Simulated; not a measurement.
## How well the gap of Sb (honeycomb multilayer) can be computed

Wanted: the gap of Sb (honeycomb multilayer) by functionals, hybrids and G0W0, carried to the basis limit, with what remains uncertain.

Main program and level: unnamed code; density functionals, hybrids, G0W0, plane waves, PAW.

### 1. The starting structure

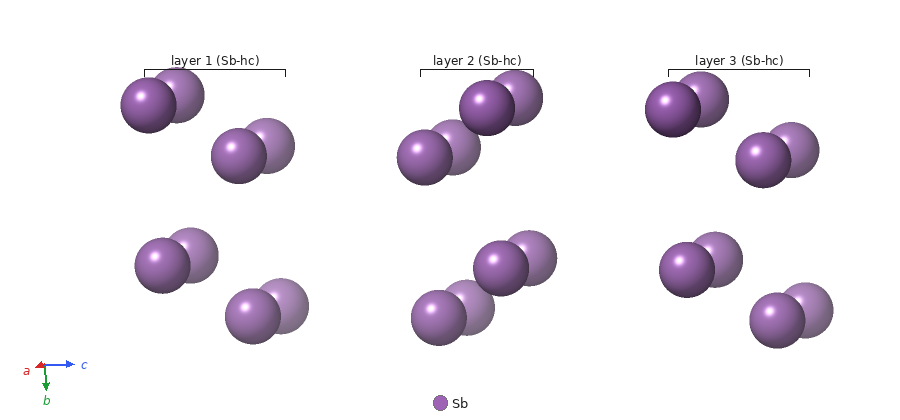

The cell as given, from the side, with the c axis across the page (antimony purple). 2×2×1 cells are drawn.

The cell holds 6 atoms: 6 Sb. Its edges and angles: a = 4.079 Å, b = 4.079 Å, c = 49.100 Å, α = 90.0°, β = 90.0°, γ = 120.0°. Regions: layer 1 (Sb-hc), 2 atoms (2 Sb); layer 2 (Sb-hc), 2 atoms (2 Sb); layer 3 (Sb-hc), 2 atoms (2 Sb). Vacuum lies along c.

The structure was relaxed with PBE-D3(BJ). The runs that relaxed it are not among those shown. Spin-orbit coupling is left out unless a step names it. The Coulomb interaction is cut off across the vacuum.

### 2. PBE bands

Levels along a band path, at the cheap level, show where the edges lie and whether the meshes to come will hold them.

This step: DFT, PBE, plane waves, PAW; PAW set soft_1.

Input file input.yaml:

```yaml
crystal:
  lattice:
    - [4.0788633379, 0.0, 0.0]
    - [-2.0394316689, 3.5323992692, 0.0]
    - [0.0, 0.0, 49.1]
  atoms:
    - { symbol: Sb, position: [0.3333333333, 0.6666666667, 0.4016049254] }
    - { symbol: Sb, position: [0.6666666667, 0.3333333333, 0.3681037913] }
    - { symbol: Sb, position: [0.6666666667, 0.3333333333, 0.5167586587] }
    - { symbol: Sb, position: [0.3333333333, 0.6666666667, 0.4832413413] }
    - { symbol: Sb, position: [0.3333333333, 0.6666666667, 0.6318962087] }
    - { symbol: Sb, position: [0.6666666667, 0.3333333333, 0.5983950746] }
  periodic: [true, true, false]
kpoints:
  mp_grid: { grid: [6, 6, 1] }
  band_path:
    path:
      - [0, 0, 0]
      - [0.5, 0, 0]
      - [0.3333333333333, 0.3333333333333, 0]
      - [0, 0, 0]
    npoints: 10
hamiltonian:
  xc: pbe
  pseudopotentials: { kind: paw, paw: { folder: soft_1 } }
scf:
  occupations: { method: fermi_dirac, width: 0.02 }
  n_extra_bands: 6
output:
  eigenvalues: true
  write_density: true
  write_potential: true
  elf: true
  volumetric_format: npy
```

The run is started by

```console
$ dft run input.yaml --threads 4 --pin off --max-ram 17510MiB --backend cpu --events-out ev --progress --plain --runs-dir out
```

Numbers of over 12 decimals in the logs are rounded to 6 here.

What it wrote:

```text
scf.n_extra_bands = 6 over 45 filled bands (N_el = 90.0): the run solves 51 bands
Engine: dft, aarch64-unknown-linux-gnu
Pseudopotentials: kind: paw
Pseudopotential: Sb, paw, valence charge 15, recommended cutoff 420 eV (normal), soft_1/Sb.paw
Functional definition: PBE
  parameter kappa = 0.804
  parameter beta = 0.066725
  exchange = pbe_x(kappa = kappa, mu = beta*pi^2/3)
  correlation = pbe_c(beta = beta)
Crystal: 6 atoms, lattice volume = 707.441 Å³
Basis set: ecut = 420 eV, 13773 PW (Γ)
Bands: 51, of which v1, the nominal top of the filled ones, is band 45 counted from 1 (44 counted from 0)
Symmetry: 12 space group operations
Space group: P-3m1 (ITA 164), of the structure as read, at distance tolerance 8.9e-5 Å
k-points: 7 of 36
Non-local potential: Sb, projectors of the file, l = 0: 2, l = 1: 2, l = 2: 2, l = 3: 1
PAW form: soft (Blöchl's): semilocal exchange-correlation on the pseudo side does not see the compensation charge
PAW one-centre angular grid: Sb, 590 points (default); XC on 64 Gauss nodes
Initial density: superposition of atomic densities (neutral atoms: chi_scale 0, normalization atom)
Initial wavefunctions: pseudopotential atomic-orbital guess
Functional: x = pbe(κ = 0.804, μ = 0.219515), c = pbe(β = 0.066725)
iter 1 solved again at ethr=8.07e-4 eV; its pass at ethr=3.10e-3 eV (dr2=7.26e-1 eV) is discarded
SCF iter   1: F=—  HF=-38906.941196 eV  |F-HF|=—  |Δ(HF+E_count)|=         —  Δρ=9.85e-3  dr2=7.26e-1  ethr=8.07e-4  ⟨swp⟩=2.0  Hψ=2300  notcnv=0
preconditioner: auto → Resta (q_TF=auto, 1.935 Å⁻¹)  ε∞=2.2  [insulator: Δε(μ)=0.693 eV  Ē_g=6.948 eV  σ=0.020 eV  W_gap=1.00  n_scr=96 (ndim 8)  ℏωp=7.6 eV  f_vac=0.650  D(μ)=0.00/eV (n_scr^D=0)  ε∞_Penn≈2.2  vacuum switching on, ρ_ref=3.5e-3 e/Å³]
SCF iter   2: F=—  HF=-38906.869529 eV  |F-HF|=—  |Δ(HF+E_count)|=   7.17e-2  Δρ=5.43e-3  dr2=2.16e-1  ethr=8.07e-4  ⟨swp⟩=2.4  Hψ=469  notcnv=0
SCF iter   3: F=—  HF=-38906.852306 eV  |F-HF|=—  |Δ(HF+E_count)|=   1.72e-2  Δρ=6.01e-4  dr2=9.47e-3  ethr=2.39e-4  ⟨swp⟩=3.7  Hψ=672  notcnv=0
SCF iter   4: F=—  HF=-38906.854283 eV  |F-HF|=—  |Δ(HF+E_count)|=   1.98e-3  Δρ=4.93e-4  dr2=1.77e-2  ethr=1.05e-5  ⟨swp⟩=4.7  Hψ=696  notcnv=0
SCF iter   5: F=—  HF=-38906.853178 eV  |F-HF|=—  |Δ(HF+E_count)|=   1.10e-3  Δρ=8.31e-5  dr2=1.31e-4  ethr=1.05e-5  ⟨swp⟩=2.9  Hψ=507  notcnv=0  defer=2
SCF iter   6: F=—  HF=-38906.853217 eV  |F-HF|=—  |Δ(HF+E_count)|=   3.85e-5  Δρ=2.75e-5  dr2=7.06e-6  ethr=1.46e-7  ⟨swp⟩=3.7  Hψ=794  notcnv=0  defer=2
SCF iter   7: F=—  HF=-38906.853250 eV  |F-HF|=—  |Δ(HF+E_count)|=   3.32e-5  Δρ=9.66e-6  dr2=7.49e-7  ethr=7.84e-9  ⟨swp⟩=3.3  Hψ=767  notcnv=0  defer=2
SCF iter   8: F=-38906.853251 eV  HF=-38906.853251 eV  |F-HF|=1.00e-7  |Δ(HF+E_count)|=   6.84e-7  Δρ=1.90e-6  dr2=3.36e-8  ethr=1.11e-10  ⟨swp⟩=9.3  Hψ=1464  notcnv=0
SCF 1 converged in 8 iterations: F = -38906.853251 eV  dr2 = 3.36e-8
[...]
NSCF: frozen V_eff on 31 k-points
WARN: The output density's exchange-correlation potential varies sharply where the density is thin. Do not read a vacuum level from v_tot or v_xc, or from such a field of the output density. On a cell that repeats whose density bears no net charge and no dipole along the vacuum's axis use v_es (v_loc + v_h of the components); under efield.dipole_correction with no amplitude use v_es + v_field, which holds any externa [...]
SCF converged after 8 iterations
Free energy (F): -38906.853251 eV
Harris-Foulkes:  -38906.853251 eV  (|F-HF|=1.00e-7)
Internal energy: -38906.853251 eV  (E = F + TS)
E sigma→0 (E₀):  -38906.853251 eV
Fermi energy:    -4.264092 eV
--- Per-component energies (eV) ---
  E_band       = -2274.339036
  E_kinetic    = 973.848979
  E_local      = -359869.243913  (includes V_loc(G=0)·N_el)
  E_nonlocal   = 2338.363011
  E_hartree    = 178482.587502
  E_xc         = -590.428280
  E_vxc        = -540.553661  (∫ρ·V_xc dr)
  E_paw        = -27261.459506  (= ΣΔE_a)
  E_vpaw       = -2141.941424  (= ΣTr[D̂ρ^β])
  E_aug_tail   = 0.000826  (compensation charges beyond the density's cutoff)
  E_ewald      = 167019.478131
  E_smearing   = -0.000000  (= −TS)
  E_closure    = -0.000000  (closes the sum)
  Σ components = -38906.853251   (vs F -38906.853251, Δ=0.00e0)
--- Band table (eV; the first three rows and the last of 7) ---
  k-point 0: bands = [... 41 lower, -4.7491, -4.7168, -4.7168, -4.6615, -3.2774, -2.9194, -2.7075, -2.0568, ... 2 higher]
  k-point 1: bands = [... 41 lower, -5.3613, -5.3156, -5.2836, -4.6066, -3.1626, -2.9635, -2.7618, -1.6165, ... 2 higher]
  k-point 2: bands = [... 41 lower, -6.0636, -6.0317, -5.7063, -5.2710, -3.9219, -3.5077, -3.0646, -2.1113, ... 2 higher]
  k-point 6: bands = [... 41 lower, -6.6717, -6.6717, -6.3073, -6.3073, -3.7379, -3.4083, -3.0744, -1.8532, ... 2 higher]
```

It took 11 s on 4 threads of Arm Neoverse V1, shared host; peak memory 1.3 GiB.

Numbers from this step:

```
filled bands                    : 45
gap                             : 0.6611 eV
valence top at                  : k = (0.067, 0.067, 0.000)
conduction bottom at            : k = (0.000, 0.333, 0.000)
least direct gap                : 1.100 eV
cell height                     : 49.10 Å
thickness between outer atoms   : 12.95 Å
ionisation potential (top face) : 4.583 eV
electron affinity (top face)    : 3.922 eV
```

The gap is indirect, with the least direct gap 0.44 eV higher.

Electronic bands along the path, in eV, zero at the top of the highest nominally filled band:

| point | band 42 | band 43 | band 44 | band 45 | band 46 | band 47 | band 48 | band 49 |
| --- | --- | --- | --- | --- | --- | --- | --- | --- |
| Γ | -0.17 | -0.13 | -0.13 | -0.08 | 1.31 | 1.66 | 1.88 | 2.53 |
| M | -1.78 | -1.77 | -1.74 | -1.42 | 1.15 | 1.40 | 1.58 | 1.69 |
| K | -2.09 | -2.09 | -1.72 | -1.72 | 0.85 | 1.17 | 1.51 | 2.73 |
| Γ | -0.17 | -0.13 | -0.13 | -0.08 | 1.31 | 1.66 | 1.88 | 2.53 |

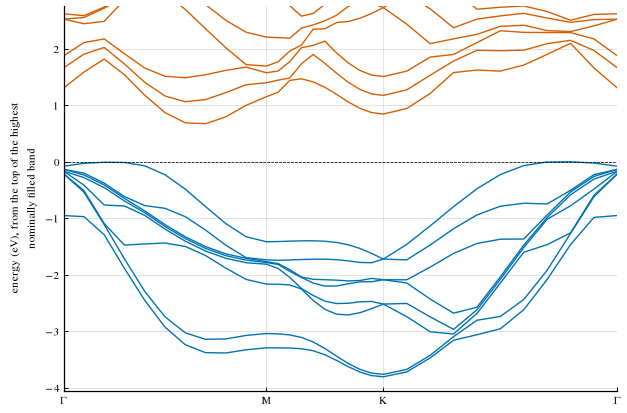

Electronic bands along the path; lines of filled and empty bands in two colours.

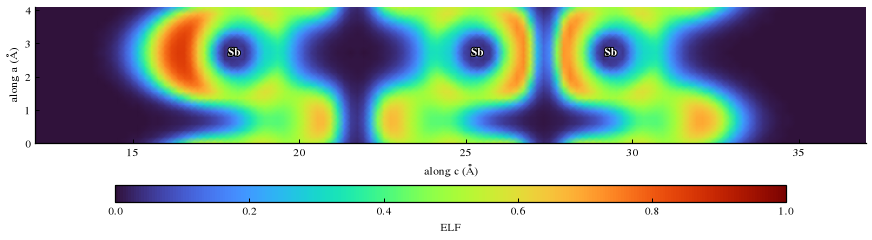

ELF in the ca plane at fractional y = 0.333, with atoms of Sb within 0.2 Å of it. It is the smooth field of the valence electrons, not physical close to the nuclei. The far vacuum is left out of the map.

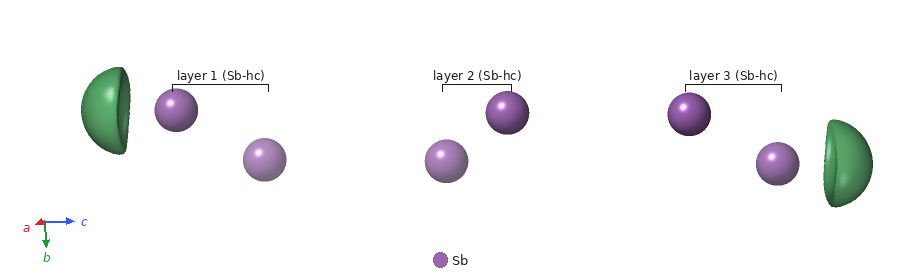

Surface of ELF = 0.77.

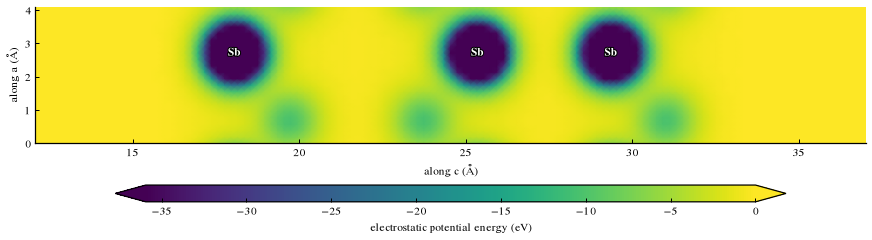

Electrostatic potential energy in the ca plane at fractional y = 0.333, with atoms of Sb within 0.2 Å of it. With pseudopotentials it is smooth inside the atoms' cores, unlike the true potential. The far vacuum is left out of the map.

### 3. PBE+SOC

The many-body steps leave out spin-orbit coupling, so its effect is taken from a two-component run, with twice the bands.

This step: DFT, PBE with spin-orbit coupling, plane waves, PAW; PAW set soft_1.

input.yaml, the sections that differ from step 2:

```yaml
kpoints:
  mp_grid: { grid: [6, 6, 1] }
  band_path:
    path:
      - [0.0, 0.0, 0.0]
      - [0.5, 0.0, 0.0]
      - [0.3333333333, 0.3333333333, 0.0]
      - [0.0666666667, 0.0666666667, 0.0]
      - [0.0, 0.3333333333, 0.0]
      - [0.25, 0.0, 0.0]
    npoints: 1
hamiltonian:
  xc: pbe
  pseudopotentials: { kind: paw_fr, paw: { folder: soft_1 } }
scf:
  occupations: { method: fermi_dirac, width: 0.02 }
  n_extra_bands: 12
magnetization:
  noncollinear: true
  spin_orbit: true
# crystal, output: as in step 2
```

What it wrote:

```text
[...]
non-collinear run that drives no moment, with spin-orbit: no starting moment large enough to seed its density (crystal.atoms[].spin), no starting occupations that ask for one, no magnetisation constraint and no magnetic field, so the semilocal B_xc is pinned to zero
Crystal: 6 atoms, lattice volume = 707.441 Å³
Basis set: ecut = 420 eV, 13773 PW (Γ)
[...]
k-point 0: bands = [... 86 lower, -4.4706, -4.4706, -4.4416, -4.4416, -3.3221, -3.3221, -2.9934, -2.9934, ... 8 higher]
  k-point 1: bands = [... 86 lower, -5.1291, -5.1291, -4.5510, -4.5510, -3.1920, -3.1920, -2.9956, -2.9956, ... 8 higher]
  k-point 2: bands = [... 86 lower, -5.6212, -5.6212, -5.2316, -5.2316, -3.9170, -3.9170, -3.5071, -3.5071, ... 8 higher]
  k-point 6: bands = [... 86 lower, -6.4144, -6.4144, -6.2165, -6.2165, -3.7343, -3.7343, -3.4075, -3.4075, ... 8 higher]
[key lines of the parts left out:]
SCF converged after 9 iterations
Magnetization: |M| = 0.0000 μB,  M = (+0.0000, +0.0000, +0.0000) μB
Free energy (F): -38921.324537 eV
Fermi energy:    -4.193441 eV
```

It took 72 s on 4 threads; peak memory 3.7 GiB.

Numbers from this step:

```
gap                             : 0.5246 eV
valence top at                  : Γ
conduction bottom at            : k = (0.000, 0.333, 0.000)
least direct gap                : 1.062 eV
ionisation potential (top face) : 4.441 eV
electron affinity (top face)    : 3.917 eV
```

The gap stands −0.14 eV against PBE.

### 4. HSE06

The screened hybrid is the usual rung above semilocal functionals: a quarter of exact exchange, cut off beyond a few ångström.

This step: DFT, HSE06, plane waves, PAW; PAW set soft_1.

input.yaml, as its differences from that of step 3:

```diff
@@ -14,3 +14,3 @@
 kpoints:
-  mp_grid: { grid: [6, 6, 1] }
+  mp_grid: { grid: [3, 3, 1] }
   band_path:
@@ -25,15 +25,8 @@
 hamiltonian:
-  xc: pbe
-  pseudopotentials: { kind: paw_fr, paw: { folder: soft_1 } }
+  xc: hse06
+  pseudopotentials: { kind: paw, paw: { folder: soft_1 } }
 scf:
-  occupations: { method: fermi_dirac, width: 0.02 }
-  n_extra_bands: 12
-magnetization:
-  noncollinear: true
-  spin_orbit: true
+  occupations: { method: fixed }
+  n_extra_bands: 6
 output:
   eigenvalues: true
-  write_density: true
-  write_potential: true
-  elf: true
-  volumetric_format: npy
```

What it wrote:

```text
[...]
davidson cushion auto → on  (no smearing: the cushion is to keep the highest requested band from converging to the state above it; pin scf.eigensolver.cushion to override)
Crystal: 6 atoms, lattice volume = 707.441 Å³
Basis set: ecut = 420 eV, 13773 PW (Γ)
Bands: 51, of which v1, the nominal top of the filled ones, is band 45 counted from 1 (44 counted from 0)
Symmetry: 12 space group operations
[...]
k-points: 3 of 9
[...]
Internal energy: -38931.293360 eV  (E = F + TS)
E sigma→0 (E₀):  -38931.293360 eV
Fermi energy:    -4.787439 eV
[...]
--- Band table (eV) ---
  k-point 0: bands = [... 41 lower, -5.0151, -4.9828, -4.9828, -4.7874, -2.8094, -2.4424, -2.2085, -1.6628, ... 2 higher]
  k-point 1: bands = [... 41 lower, -6.4414, -6.4092, -5.9832, -5.4790, -3.6466, -3.1999, -2.7280, -1.7167, ... 2 higher]
  k-point 2: bands = [... 41 lower, -7.0760, -7.0760, -6.6499, -6.6499, -3.4852, -3.1216, -2.7563, -1.4616, ... 2 higher]
  the weakly bound empty levels are not read free of the cell's end (exact_exchange)
[key lines of the parts left out:]
Free energy (F): -38931.293360 eV
```

The job ended after 2.8 min (4 threads; peak memory 6 GiB; 11 min of CPU time).

This step gave:

| Quantity | Value |
| --- | --- |
| gap | 1.082 eV |
| valence top at | k = (0.067, 0.067, 0.000) |
| conduction bottom at | k = (0.000, 0.333, 0.000) |
| least direct gap | 1.572 eV |
| ionisation potential (top face) | 4.729 eV |
| electron affinity (top face) | 3.646 eV |

The gap stands +0.42 eV against PBE.

### 5. G0W0, 3×3×1 mesh, 346 empty bands, screening to 36 eV, PAW set soft_1 files

G0W0 replaces the xc potential by the self-energy, built once from these orbitals. Only a window of levels is corrected, while the sums run over the empty bands that the input names. This step takes PAW set soft_1 files.

This step: G0W0 on PBE, plane waves, PAW; PAW set soft_1.

input.yaml, as its differences from that of step 4:

```diff
@@ -15,13 +15,4 @@
   mp_grid: { grid: [3, 3, 1] }
-  band_path:
-    path:
-      - [0.0, 0.0, 0.0]
-      - [0.5, 0.0, 0.0]
-      - [0.3333333333, 0.3333333333, 0.0]
-      - [0.0666666667, 0.0666666667, 0.0]
-      - [0.0, 0.3333333333, 0.0]
-      - [0.25, 0.0, 0.0]
-    npoints: 1
 hamiltonian:
-  xc: hse06
+  xc: pbe
   pseudopotentials: { kind: paw, paw: { folder: soft_1 } }
@@ -29,4 +20,7 @@
   occupations: { method: fixed }
-  n_extra_bands: 6
-output:
-  eigenvalues: true
+gw:
+  n_empty_bands: 346
+  ecut_chi: 36
+  qp_bands: [v2, c2]
+  qp_kpoints: band_edges
+  screening: { model: contour_deformation }
```

What it wrote:

```text
[...]
Crystal: 6 atoms, lattice volume = 707.441 Å³
Basis set: ecut = 420 eV, 13773 PW (Γ)
Bands: 54, of which v1, the nominal top of the filled ones, is band 45 counted from 1 (44 counted from 0)
Symmetry: 12 space group operations
[...]
k-points: 3 of 9
[...]
1    46     -3.7577    -7.3104    -3.0557   -10.4667  0.7413    -3.6568    -3.6570  root
     1    47     -3.3389    -7.3962    -3.2273   -10.8433  0.7296    -3.1173    -3.1192  root
     2    44     -6.1406   -14.2305     1.7837   -12.5479  0.7052    -6.0401    -6.0396  root
     2    45     -6.1406   -14.2305     1.7837   -12.5479  0.7052    -6.0401    -6.0396  root
     2    46     -3.5720    -6.5317    -3.0983    -9.7124  0.7362    -3.4895    -3.4897  root
     2    47     -3.2357    -6.7512    -3.1952   -10.1026  0.7220    -3.0778    -3.0795  root
[key lines of the parts left out:]
SCF converged after 9 iterations
Free energy (F): -38905.752658 eV
Fermi energy:    -4.511248 eV
```

It took 49 s on 4 threads; peak memory 2.6 GiB; 3.1 min of CPU time.

Numbers from this step:

```
bands summed                                 : 391
plane waves in the screening matrix          : 283
G0W0 gap on the mesh                         : 0.4982 eV
k of the valence top                         : 0, 0, 0
k of the conduction bottom                   : 0, 0.3333, 0
starting gap on the mesh                     : 0.7536 eV
least direct G0W0 gap on the computed points : 1.228 eV
```

The gap on the mesh goes from 0.75 eV to 0.50 eV, a correction of −0.26 eV. Between the two edge states, bare exchange in place of the xc potential would open the gap by 3.52 eV, and correlation takes back 3.77 eV. The start differs from the 0.66 eV found before because this mesh misses an edge.

(Part 1 of 2 ends here.)

[Paths, hosts, dates, memory and timing lines, banners, echoed tables and standing remarks are left out of the program output.]

[Logs are printed without paths, hosts, clocks, repeated set-up lines and the standing remarks that a program may print on its own settings, such as how far it seeks lower states.]

[Runs of the session that timed out or met a known fault of the program may be left out.]

[Cells called generated may have been cut or substituted from an entry of the Crystallography Open Database or the Materials Project.]

[Hosts, paths, dates, database ids (printed as entryN), source tags and the programs' standing remarks are cut or masked in the printed files.]
